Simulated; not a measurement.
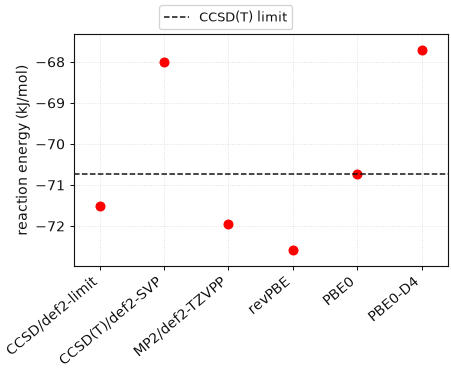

Electronic reaction energy of CH₆B₃I (BBCBI) + HBr (Br) → B₂H₃Br (BBBr) + CH₄BI (CBI) (SMILES in brackets) at several levels (functionals in def2-TZVPP unless a basis is named), isolated molecules at PBE0-D4 triple-zeta geometries, minima by their frequencies, no zero-point or thermal terms. The line is frozen-core CCSD(T) at the basis limit (MP2 extrapolated from triple and quadruple zeta, plus CCSD(T) less MP2 in a smaller set). No dispersion term is added to revPBE and PBE0. The distance of CCSD(T)/def2-SVP and MP2/def2-TZVPP to the limit includes basis error. Core potentials past Kr.

What do zero-point energy and temperature add?

Answer. Zero-point change 8.8 kJ/mol; at 298.15 K and 1 bar the CCSD(T) limit plus thermal terms gives an enthalpy of reaction of −63.7 and a free energy of −71.6 kJ/mol (harmonic PBE0-D4 modes, ideal gas).

Give the values.

Answer.
```tsv
level	kJ/mol	less CCSD(T) limit
CCSD/def2-limit	−71.5	−0.8
CCSD(T)/def2-SVP	−68.0	2.7
MP2/def2-TZVPP	−72.0	−1.2
revPBE	−72.6	−1.9
PBE0	−70.7	0.0
PBE0-D4	−67.7	3.0
CCSD(T) limit	−70.7	0.0
```

Caveats: no scalar relativity up to krypton; outer-core shells are correlated without core-valence functions, which makes the correlated values less sure; spin-orbit coupling is left out, and with I it can shift these values; one conformer of each flexible molecule.
